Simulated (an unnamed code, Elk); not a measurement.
# How BaSrNCl (model structure) absorbs and reflects light

Wanted: where BaSrNCl (model structure) starts to absorb, how strongly, and its refractive index. The cell was made here by substitution or stacking, whether or not such a phase is known. It was built so: 1 of the 2 Ba atoms of the cell replaced by Sr in the R-3m structure of Ba2NCl. The cell is first relaxed with the unnamed code.

Program: Elk 11.2.3 (patched build). Level of theory: DFT, LDA, all-electron APW+lo, Dirac cores, scalar-relativistic bands, independent-particle optical response without local fields. Results are calculated unless marked as measured.

### Step 1. Set-up

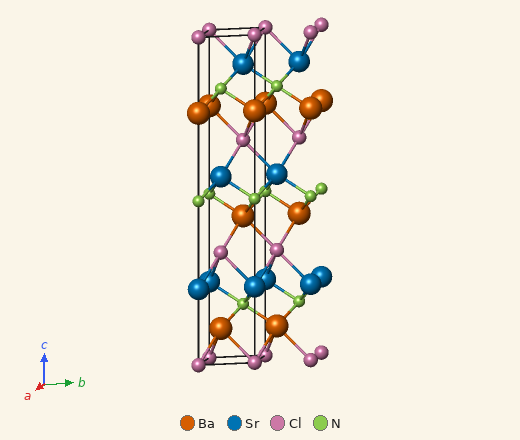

The starting structure, seen slightly off an axis (barium orange, strontium blue, chlorine pink, nitrogen green). 1×2×1 cells are drawn. This picture shows the conventional cell, with its axes. Bonds to atoms that aren't drawn are left out. Some periodic images of atoms are drawn too.

### Step 2. Relaxation

The structure was built or cut out here, so it is relaxed before any spectrum is computed.

This step: DFT, LDA, plane-wave PAW, default files, scalar-relativistic, relaxation (unnamed code).

Input file input.yaml:

```yaml
crystal:
  lattice:
    - [2.00445603, 1.15727323, 7.41964472]
    - [-2.00445603, 1.15727323, 7.41964472]
    - [0.0, -2.31454646, 7.41964472]
  atoms:
    - { symbol: Ba, position: [0.23145582, 0.23145582, 0.23145582] }
    - { symbol: Sr, position: [0.76854418, 0.76854418, 0.76854418] }
    - { symbol: Cl, position: [0.0, 0.0, 0.0] }
    - { symbol: "N", position: [0.5, 0.5, 0.5] }
kpoints:
  mp_grid: { grid: [7, 7, 7] }
scf:
  occupations: { method: fermi_dirac, width: 0.05 }
hamiltonian:
  xc: lda
output:
  forces: true
  stress: true
relax:
  f_tol: 0.02
  max_steps: 50
  cell: {}
```

Started as:

```
> dft run input.yaml --threads 2 --pin off --max-ram 5120MiB --backend cpu --events-out ev --progress --plain --runs-dir out
```

Numbers of over 12 decimals in the logs are rounded to 6 here.

The log of the run:

```text
basis.fft_grid_basis auto: the FFT boxes are laid along the combinations [[1, 0, -1], [0, 1, -1], [0, 0, 1]] of the cell's own vectors, 4.009, 4.009 and 7.772 Å long. The dense box has 27×27×54 points. Along the cell's own vectors, as sized, it would have 54×54×54, 4.00 times as many. Of the 6 symmetry operations that the crystal satisfies within crystal.symmetry.tolerance (time reversal apart; of a slab, those that  [...]
Engine: dft, aarch64-unknown-linux-gnu
Pseudopotentials: kind: paw
Pseudopotential: Ba, paw, valence charge 10, recommended cutoff 420 eV (normal), Ba.paw
Pseudopotential: Sr, paw, valence charge 10, recommended cutoff 420 eV (normal), Sr.paw
Pseudopotential: Cl, paw, valence charge 7, recommended cutoff 420 eV (normal), Cl.paw
Pseudopotential: N, paw, valence charge 5, recommended cutoff 420 eV (normal), N.paw
Functional definition: SPW92
  exchange = slater_x
  correlation = pw_c
Crystal: 4 atoms, lattice volume = 103.268 Å³
Basis set: ecut = 420 eV, 2011 PW (Γ), FFT grids on a1−a3, a2−a3, a3
Bands: 20, of which v1, the nominal top of the filled ones, is band 16 counted from 1 (15 counted from 0)
Symmetry: 6 space group operations
Space group: R3m (ITA 160), of the structure as read, at distance tolerance 4.7e-5 Å
k-points: 44 of 343 (time reversal used)
Non-local potential: Ba, projectors of the file, l = 0: 3, l = 1: 2, l = 2: 2, l = 3: 2
Non-local potential: Sr, projectors of the file, l = 0: 3, l = 1: 2, l = 2: 2
Non-local potential: Cl, projectors of the file, l = 0: 2, l = 1: 2, l = 2: 2
Non-local potential: N, projectors of the file, l = 0: 2, l = 1: 2, l = 2: 1
PAW form: soft (Blöchl's): semilocal exchange-correlation on the pseudo side does not see the compensation charge
PAW frozen core: Ba, regenerated for the run's functional, and the local potential with it (the file was generated under x = pbe(κ = 0.804, μ = 0.219515), c = pbe(β = 0.066725))
PAW frozen core: Sr, regenerated for the run's functional, and the local potential with it (the file was generated under x = pbe(κ = 0.804, μ = 0.219515), c = pbe(β = 0.066725))
PAW frozen core: Cl, regenerated for the run's functional, and the local potential with it (the file was generated under x = pbe(κ = 0.804, μ = 0.219515), c = pbe(β = 0.066725))
PAW frozen core: N, regenerated for the run's functional, and the local potential with it (the file was generated under x = pbe(κ = 0.804, μ = 0.219515), c = pbe(β = 0.066725))
PAW one-centre angular grid: Ba, 194 points (default); XC on 64 Gauss nodes
PAW one-centre angular grid: Sr, 110 points (default); XC on 64 Gauss nodes
PAW one-centre angular grid: Cl, 110 points (default); XC on 64 Gauss nodes
PAW one-centre angular grid: N, 110 points (default); XC on 64 Gauss nodes
Initial density: superposition of atomic densities (neutral atoms: chi_scale 0, normalization atom), corrected by the library's trained network
Initial wavefunctions: pseudopotential atomic-orbital guess
Functional: x = slater, c = lda
SCF iter   1: F=—  HF=-10647.645401 eV  |F-HF|=—  |Δ(HF+E_count)|=         —  Δρ=9.00e-3  dr2=1.19e-1  ethr=1.77e-3  ⟨swp⟩=7.8  Hψ=5444  notcnv=0
preconditioner: auto → Resta (q_TF=auto, 2.244 Å⁻¹)  ε∞=3.5  [insulator: Δε(μ)=1.352 eV  Ē_g=12.307 eV  σ=0.050 eV  W_gap=1.00  n_scr=22 (ndim 8)  ℏωp=19.3 eV  f_vac=0.008  D(μ)=0.00/eV (n_scr^D=0)  ε∞_Penn≈3.5]
SCF iter   2: F=—  HF=-10647.629122 eV  |F-HF|=—  |Δ(HF+E_count)|=   1.63e-2  Δρ=6.44e-3  dr2=4.38e-2  ethr=3.72e-4  ⟨swp⟩=2.8  Hψ=1768  notcnv=0
SCF iter   3: F=—  HF=-10647.621779 eV  |F-HF|=—  |Δ(HF+E_count)|=   7.34e-3  Δρ=2.13e-3  dr2=4.40e-3  ethr=1.37e-4  ⟨swp⟩=2.2  Hψ=1353  notcnv=0
SCF iter   4: F=—  HF=-10647.620836 eV  |F-HF|=—  |Δ(HF+E_count)|=   9.44e-4  Δρ=4.73e-4  dr2=2.02e-4  ethr=1.37e-5  ⟨swp⟩=2.0  Hψ=1065  notcnv=0
SCF iter   5: F=—  HF=-10647.620818 eV  |F-HF|=—  |Δ(HF+E_count)|=   1.79e-5  Δρ=1.13e-4  dr2=1.67e-5  ethr=6.31e-7  ⟨swp⟩=2.0  Hψ=1473  notcnv=0
SCF iter   6: F=—  HF=-10647.620822 eV  |F-HF|=—  |Δ(HF+E_count)|=   3.87e-6  Δρ=3.23e-5  dr2=1.10e-6  ethr=5.21e-8  ⟨swp⟩=2.1  Hψ=1502  notcnv=0
SCF iter   7: F=-10647.620822 eV  HF=-10647.620822 eV  |F-HF|=2.24e-8  |Δ(HF+E_count)|=   6.66e-7  Δρ=6.47e-6  dr2=9.19e-8  ethr=3.13e-10  ⟨swp⟩=3.8  Hψ=4007  notcnv=0
SCF 1 converged in 7 iterations: F = -10647.620822 eV  dr2 = 9.19e-8
  greatest PAW one-centre occupation: 0.987 electrons in one spin orbital (limit 2), on the Sr atom at site 1 (counted from 0), in its partial waves of l = 0
relax step   1: F+E_penalty+E_count = -10647.62082224 eV  Δ(F+E_penalty+E_count) = +0.000e0 eV  max|allowed force component| = 5.586e-1 eV/Å  Δτ_max = 0.0000 Å  P = -4.191 GPa  Ω = 103.268 Å³  (7 SCF iters, dr2 threshold 1.00e-7 eV, accepted)
Crystal: 4 atoms, lattice volume = 92.090 Å³
Basis set: ecut = 420 eV, 1811 PW (Γ), FFT grids on a1−a3, a2−a3, a3
Initial density: handed on by an earlier stage of this run
Initial wavefunctions: those handed on with the density
SCF iter   1: F=—  HF=-10647.889336 eV  |F-HF|=—  |Δ(HF+E_count)|=         —  Δρ=3.06e-2  dr2=1.80e0  ethr=3.10e-3  ⟨swp⟩=8.2  Hψ=5656  notcnv=0
preconditioner: auto → Resta (q_TF=auto, 2.288 Å⁻¹)  ε∞=3.7  [insulator: Δε(μ)=2.085 eV  Ē_g=12.451 eV  σ=0.050 eV  W_gap=1.00  n_scr=22 (ndim 8)  ℏωp=20.5 eV  f_vac=0.001  D(μ)=0.00/eV (n_scr^D=0)  ε∞_Penn≈3.7]
SCF iter   2: F=—  HF=-10647.562232 eV  |F-HF|=—  |Δ(HF+E_count)|=   3.27e-1  Δρ=1.88e-2  dr2=3.42e-1  ethr=3.10e-3  ⟨swp⟩=3.0  Hψ=1877  notcnv=0
SCF iter   3: F=—  HF=-10647.493534 eV  |F-HF|=—  |Δ(HF+E_count)|=   6.87e-2  Δρ=4.69e-3  dr2=7.38e-2  ethr=1.07e-3  ⟨swp⟩=2.6  Hψ=1739  notcnv=0
SCF iter   4: F=—  HF=-10647.470381 eV  |F-HF|=—  |Δ(HF+E_count)|=   2.32e-2  Δρ=1.53e-3  dr2=6.61e-3  ethr=2.31e-4  ⟨swp⟩=3.3  Hψ=1791  notcnv=0
SCF iter   5: F=—  HF=-10647.467798 eV  |F-HF|=—  |Δ(HF+E_count)|=   2.58e-3  Δρ=3.92e-4  dr2=4.28e-4  ethr=2.07e-5  ⟨swp⟩=2.9  Hψ=1720  notcnv=0
SCF iter   6: F=—  HF=-10647.467656 eV  |F-HF|=—  |Δ(HF+E_count)|=   1.42e-4  Δρ=1.21e-4  dr2=2.21e-5  ethr=1.34e-6  ⟨swp⟩=2.7  Hψ=1580  notcnv=0
SCF iter   7: F=—  HF=-10647.467654 eV  |F-HF|=—  |Δ(HF+E_count)|=   1.73e-6  Δρ=2.11e-5  dr2=5.88e-7  ethr=6.90e-8  ⟨swp⟩=2.1  Hψ=1264  notcnv=0
SCF iter   8: F=-10647.467654 eV  HF=-10647.467654 eV  |F-HF|=5.19e-9  |Δ(HF+E_count)|=   1.06e-7  Δρ=4.52e-6  dr2=2.15e-8  ethr=1.25e-9  ⟨swp⟩=5.0  Hψ=3866  notcnv=0
SCF 2 converged in 8 iterations: F = -10647.467654 eV  dr2 = 2.15e-8
relax step   2: F+E_penalty+E_count = -10647.46765402 eV  Δ(F+E_penalty+E_count) = +1.532e-1 eV  max|allowed force component| = 2.393e0 eV/Å  Δτ_max = 0.1769 Å  P = +3.822 GPa  Ω = 92.090 Å³  energy of the carried Pulay correction = +8.521e-3 eV  (8 SCF iters, dr2 threshold 4.00e-7 eV, rejected (line search))
Crystal: 4 atoms, lattice volume = 98.119 Å³
Basis set: ecut = 420 eV, 1975 PW (Γ), FFT grids on a1−a3, a2−a3, a3
SCF iter   1: F=—  HF=-10648.165044 eV  |F-HF|=—  |Δ(HF+E_count)|=         —  Δρ=3.12e-2  dr2=2.14e0  ethr=3.10e-3  ⟨swp⟩=8.0  Hψ=5623  notcnv=0
preconditioner: auto → Resta (q_TF=auto, 2.264 Å⁻¹)  ε∞=3.6  [insulator: Δε(μ)=0.571 eV  Ē_g=12.324 eV  σ=0.050 eV  W_gap=0.99  n_scr=22 (ndim 8)  ℏωp=19.8 eV  f_vac=0.001  D(μ)=0.02/eV (n_scr^D=0)  ε∞_Penn≈3.6]
SCF iter   2: F=—  HF=-10647.939556 eV  |F-HF|=—  |Δ(HF+E_count)|=   2.25e-1  Δρ=2.55e-2  dr2=7.13e-1  ethr=3.10e-3  ⟨swp⟩=3.0  Hψ=1911  notcnv=0
SCF iter   3: F=—  HF=-10647.805700 eV  |F-HF|=—  |Δ(HF+E_count)|=   1.34e-1  Δρ=4.22e-3  dr2=4.51e-2  ethr=2.23e-3  ⟨swp⟩=2.8  Hψ=1699  notcnv=0
SCF iter   4: F=—  HF=-10647.791792 eV  |F-HF|=—  |Δ(HF+E_count)|=   1.39e-2  Δρ=1.24e-3  dr2=3.57e-3  ethr=1.41e-4  ⟨swp⟩=3.0  Hψ=1767  notcnv=0
SCF iter   5: F=—  HF=-10647.790749 eV  |F-HF|=—  |Δ(HF+E_count)|=   1.04e-3  Δρ=2.99e-4  dr2=1.36e-4  ethr=1.11e-5  ⟨swp⟩=2.3  Hψ=1520  notcnv=0
SCF iter   6: F=—  HF=-10647.790714 eV  |F-HF|=—  |Δ(HF+E_count)|=   3.51e-5  Δρ=1.19e-4  dr2=1.56e-5  ethr=4.24e-7  ⟨swp⟩=2.3  Hψ=1395  notcnv=0
SCF iter   7: F=—  HF=-10647.790712 eV  |F-HF|=—  |Δ(HF+E_count)|=   2.49e-6  Δρ=1.96e-5  dr2=9.04e-7  ethr=4.88e-8  ⟨swp⟩=2.0  Hψ=1027  notcnv=0
SCF iter   8: F=—  HF=-10647.790713 eV  |F-HF|=—  |Δ(HF+E_count)|=   1.54e-6  Δρ=5.90e-6  dr2=5.25e-8  ethr=2.82e-9  ⟨swp⟩=2.8  Hψ=1507  notcnv=0
SCF iter   9: F=—  HF=-10647.790713 eV  |F-HF|=—  |Δ(HF+E_count)|=   3.63e-9  Δρ=2.33e-6  dr2=6.58e-9  ethr=1.64e-10  ⟨swp⟩=2.0  Hψ=1396  notcnv=0
SCF iter  10: F=—  HF=-10647.790713 eV  |F-HF|=—  |Δ(HF+E_count)|=   1.32e-9  Δρ=3.70e-7  dr2=1.69e-10  ethr=2.06e-11  ⟨swp⟩=2.0  Hψ=1242  notcnv=0
SCF iter  11: F=—  HF=-10647.790713 eV  |F-HF|=—  |Δ(HF+E_count)|=  5.46e-11  Δρ=1.82e-7  dr2=4.40e-11  ethr=1.00e-12  ⟨swp⟩=6.0  Hψ=3929  notcnv=0
SCF iter  12: F=-10647.790713 eV  HF=-10647.790713 eV  |F-HF|=3.64e-12  |Δ(HF+E_count)|=  1.82e-12  Δρ=6.04e-8  dr2=4.28e-12  ethr=1.00e-12  ⟨swp⟩=5.0  Hψ=2904  notcnv=0
SCF 3 converged in 12 iterations: F = -10647.790713 eV  dr2 = 4.28e-12
relax step   3: F+E_penalty+E_count = -10647.79071307 eV  Δ(F+E_penalty+E_count) = -1.699e-1 eV  max|allowed force component| = 3.629e-1 eV/Å  Δτ_max = 0.0952 Å  P = -2.332 GPa  Ω = 98.119 Å³  energy of the carried Pulay correction = +3.808e-3 eV  (12 SCF iters, accepted)
[...]
relax step   4: F+E_penalty+E_count = -10647.83745123 eV  Δ(F+E_penalty+E_count) = -4.674e-2 eV  max|allowed force component| = 7.599e-2 eV/Å  Δτ_max = 0.0843 Å  P = +0.984 GPa  Ω = 92.651 Å³  energy of the carried Pulay correction = +8.070e-3 eV  (7 SCF iters, dr2 threshold 4.00e-7 eV, accepted)
[...]
relax step   5: F+E_penalty+E_count = -10647.84007174 eV  Δ(F+E_penalty+E_count) = -2.621e-3 eV  max|allowed force component| = 2.644e-2 eV/Å  Δτ_max = 0.0123 Å  P = -0.204 GPa  Ω = 94.410 Å³  energy of the carried Pulay correction = +6.673e-3 eV  (6 SCF iters, dr2 threshold 4.00e-7 eV, accepted)
[...]
relax step   6: F+E_penalty+E_count = -10647.84217412 eV  Δ(F+E_penalty+E_count) = -2.102e-3 eV  max|allowed force component| = 1.953e-2 eV/Å  Δτ_max = 0.0045 Å  P = +0.019 GPa  Ω = 94.096 Å³  energy of the carried Pulay correction = +6.921e-3 eV  (5 SCF iters, dr2 threshold 4.00e-7 eV, accepted)
[...]
relax step   7: F+E_penalty+E_count = -10647.83752516 eV  Δ(F+E_penalty+E_count) = +4.649e-3 eV  max|allowed force component| = 1.977e-2 eV/Å  Δτ_max = 0.0000 Å  P = -0.055 GPa  Ω = 94.096 Å³  stress off target by 5.82e-2 GPa  SCF on the basis re-selected at this cell (its energy is not comparable with the rows above)  (7 SCF iters)
[...]
relax step   8: F+E_penalty+E_count = -10647.83767261 eV  Δ(F+E_penalty+E_count) = -1.475e-4 eV  max|allowed force component| = 5.608e-3 eV/Å  Δτ_max = 0.0027 Å  P = +0.003 GPa  Ω = 93.978 Å³  energy of the carried Pulay correction = +9.506e-5 eV  (6 SCF iters, dr2 threshold 8.46e-9 eV, accepted)
iter 1 solved again at ethr=1.80e-6 eV; its pass at ethr=3.10e-3 eV (dr2=5.76e-4 eV) is discarded
SCF iter   1: F=—  HF=-10647.837578 eV  |F-HF|=—  |Δ(HF+E_count)|=         —  Δρ=4.69e-6  dr2=6.94e-9  ethr=1.80e-6  ⟨swp⟩=3.2  Hψ=7849  notcnv=0
eigensolver tolerance schedule: the retry pair's looser diagonalisation over-reported the residual by 83028.01 of it (diagonalisation noise at an unbounded share of the residual, at the tolerance the schedule requests for it); recorded, not acted on — ethr = c·dr2/N_el stays at c = 1.0e-1
SCF iter   2: F=—  HF=-10647.837580 eV  |F-HF|=—  |Δ(HF+E_count)|=   2.24e-6  Δρ=2.43e-6  dr2=3.44e-9  ethr=2.17e-11  ⟨swp⟩=4.2  Hψ=2999  notcnv=0
SCF iter   3: F=—  HF=-10647.837580 eV  |F-HF|=—  |Δ(HF+E_count)|=  2.66e-10  Δρ=1.47e-6  dr2=6.40e-10  ethr=1.08e-11  ⟨swp⟩=2.0  Hψ=1011  notcnv=0
SCF iter   4: F=—  HF=-10647.837580 eV  |F-HF|=—  |Δ(HF+E_count)|=  1.36e-10  Δρ=6.38e-7  dr2=4.04e-10  ethr=2.00e-12  ⟨swp⟩=2.0  Hψ=1488  notcnv=0
SCF iter   5: F=-10647.837580 eV  HF=-10647.837580 eV  |F-HF|=7.28e-12  |Δ(HF+E_count)|=  3.64e-11  Δρ=1.24e-7  dr2=1.25e-11  ethr=1.00e-12  ⟨swp⟩=4.0  Hψ=4044  notcnv=0
SCF 9 converged in 5 iterations: F = -10647.837580 eV  dr2 = 1.25e-11
relax step   9: F+E_penalty+E_count = -10647.83758031 eV  Δ(F+E_penalty+E_count) = +9.230e-5 eV  max|allowed force component| = 5.606e-3 eV/Å  Δτ_max = 0.0000 Å  P = +0.002 GPa  Ω = 93.978 Å³  stress off target by 5.66e-3 GPa  SCF on the basis re-selected at this cell (its energy is not comparable with the rows above)  (5 SCF iters)
basis re-selected at this cell: Δ(F+E_penalty+E_count) = +9.230e-5 eV, ΔP = -0.001 GPa vs the last step (what re-selecting the basis moved, of the pressure what is left beyond the Pulay correction that the steps carried, after the strain that the cell walked since its last selection, with what the two solves' SCF thresholds leave and, on support functions, any second-order correction that the steps lacked; it is no m [...]
SCF converged after 5 iterations
Free energy (F): -10647.837580 eV
Harris-Foulkes:  -10647.837580 eV  (|F-HF|=7.28e-12)
Internal energy: -10647.837580 eV  (E = F + TS)
E sigma→0 (E₀):  -10647.837580 eV
Entropy (-TS):   -0.000000 eV (-0.000 meV/atom)
Fermi energy:    8.920718 eV
--- Per-component energies (eV) ---
  E_band       = -104.681964
  E_kinetic    = 708.251549
  E_local      = -1306.557999  (includes V_loc(G=0)·N_el)
  E_nonlocal   = 344.079636
  E_hartree    = 373.922199
  E_xc         = -506.596822
  E_vxc        = -498.721075  (∫ρ·V_xc dr)
  E_paw        = -8397.623229  (= ΣΔE_a)
  E_vpaw       = -99.578681  (= ΣTr[D̂ρ^β])
  E_aug_tail   = 0.000181  (compensation charges beyond the density's cutoff)
  E_ewald      = -1864.160282
  E_core_change = 0.847187  (= ΣΔE_core)
  E_smearing   = -0.000000  (= −TS)
  E_closure    = 0.000000  (closes the sum)
  Σ components = -10647.837580   (vs F -10647.837580, Δ=0.00e0)
--- Forces (eV/Å), atoms counted from 1 ---
  atom   1  Ba     0.00000000    -0.00000000    -0.00560604
  atom   2  Sr     0.00000000     0.00000000     0.00359710
  atom   3  Cl    -0.00000000     0.00000000     0.00003659
  atom   4  N     -0.00000000     0.00000000     0.00197082
  max |Σ_I F_I| component: 1.54e-6 eV/Å
--- Stress (GPa, compression-positive) ---
        0.005655       0.000000       0.000000
        0.000000       0.005655      -0.000000
        0.000000      -0.000000      -0.004267
  P = ⅓ Tr σ = 0.0023 GPa (0.023 kbar)
--- Relaxed structure (7 steps of the walk, 6 accepted, 2 SCFs on fresh bases) ---
  F+E_penalty+E_count = -10647.83758031 eV   max|allowed force component| = 5.606e-3 eV/Å   (the final SCF, on the basis selected at the relaxed cell)
  cell:  # Å, volume = 93.9777 Å³
    - [1.939707, 1.119890, 7.210445]
    - [-1.939707, 1.119890, 7.210445]
    - [-1.3844783144840986e-17, -2.239780, 7.210445]
  atoms:
    - { symbol: Ba, position: [0.229492, 0.229492, 0.229492] }
    - { symbol: Sr, position: [0.766868, 0.766868, 0.766868] }
    - { symbol: Cl, position: [0.00766358, 0.00766358, 0.00766358] }
    - { symbol: N, position: [0.495976, 0.495976, 0.495976] }
```

Wall time 34 s (2 threads of Arm Neoverse V2, shared host); peak memory 0.39 GiB; 66 s of CPU time.

Relaxation path:

```csv
step,energy less that of the first step (eV),largest force component (eV/Å),pressure (GPa),volume (Å³)
1,0.0000,0.5586,-4.19,103.27
2,0.1532,2.3926,3.82,92.09
3,-0.1699,0.3629,-2.33,98.12
4,-0.2166,0.0760,0.98,92.65
5,-0.2193,0.0264,-0.20,94.41
6,-0.2214,0.0195,0.02,94.10
7*,-0.2167,0.0198,-0.06,94.10
8,-0.2169,0.0056,0.00,93.98
9*,-0.2168,0.0056,0.00,93.98
```

Relaxation steps marked * repeat the geometry before them on a plane-wave basis chosen anew for their cell, so energy and pressure can jump there. Relaxation step 2 was tried and not accepted.

The run keeps the 6 symmetry operations that it works with, so distortions that break them were not tested.

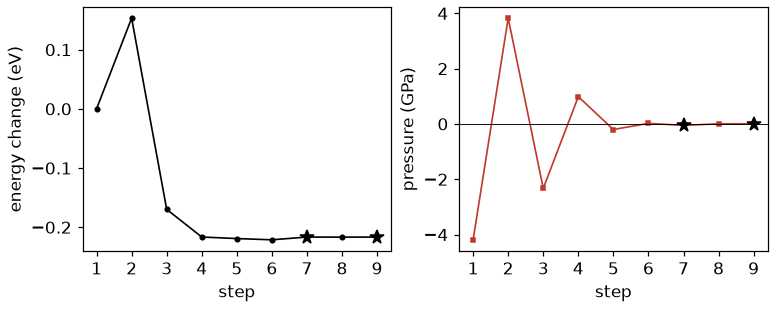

Energy and pressure along the relaxation. Stars mark steps on a basis chosen anew.

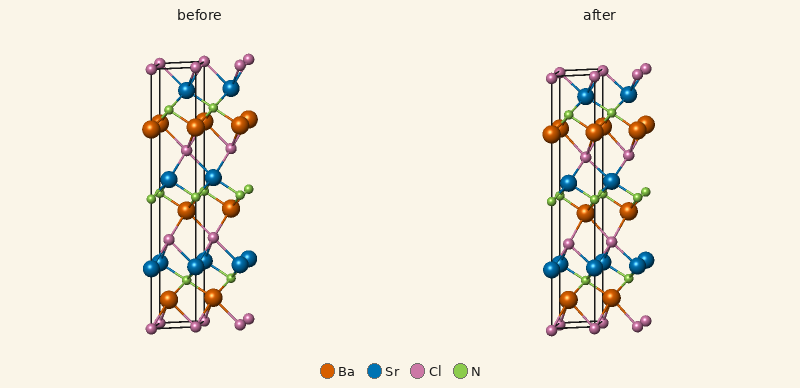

Before and after, at one scale. Bonds to atoms that aren't drawn are left out.

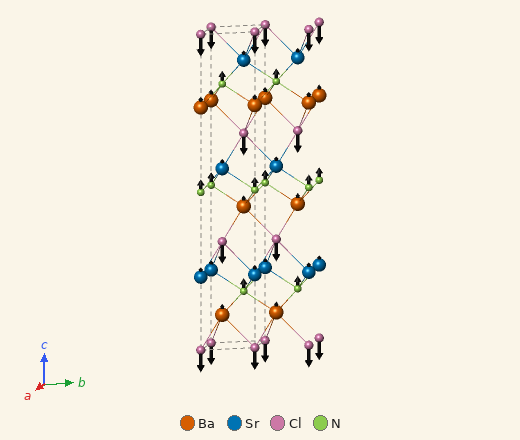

Displacements in the relaxation, exaggerated, measured against the changing cell; the longest in the cell stands for 0.17 Å. Bonds to atoms that aren't drawn are left out. 1×2×1 conventional cells are drawn. Some periodic images of atoms are drawn too.

```csv
"conventional cell, symmetrised",before,after,change
a (Å),4.009,3.879,-3.2 %
b (Å),4.009,3.879,-3.2 %
c (Å),22.259,21.631,-2.8 %
volume (Å³/atom),25.82,23.49,-9.0 %
```

The atoms that moved most (Å, as changes of fractional coordinates times the final cell):

```csv
atom,dx,dy,dz,length
Cl3,0.000,0.000,0.166,0.166
N4,0.000,0.000,-0.087,0.087
Ba1,0.000,0.000,-0.042,0.042
Sr2,0.000,0.000,-0.036,0.036
```

Final coordinates:

```xyz
4
Lattice="1.9397 1.1199 7.2104 -1.9397 1.1199 7.2104 0.0000 -2.2398 7.2104" Properties=species:S:1:pos:R:3 pbc="T T T"
Ba    0.0000    0.0000    4.9642
Sr    0.0000    0.0000   16.5884
Cl    0.0000    0.0000    0.1658
N     0.0000    0.0000   10.7286
```

The relaxation ends with a largest force component of 0.0056 eV/Å and a pressure of 0.00 GPa.

[end of part 1 of 2]

[Machine, clock and banner lines and Python warnings are left out of the logs.]

[Logs are printed without paths, hosts, clocks, repeated set-up lines and the standing remarks that a program may print on its own settings, such as how far it seeks lower states.]

[Hosts, paths, dates, database ids (printed as entryN), source tags and the programs' standing remarks are cut or masked in the printed files.]
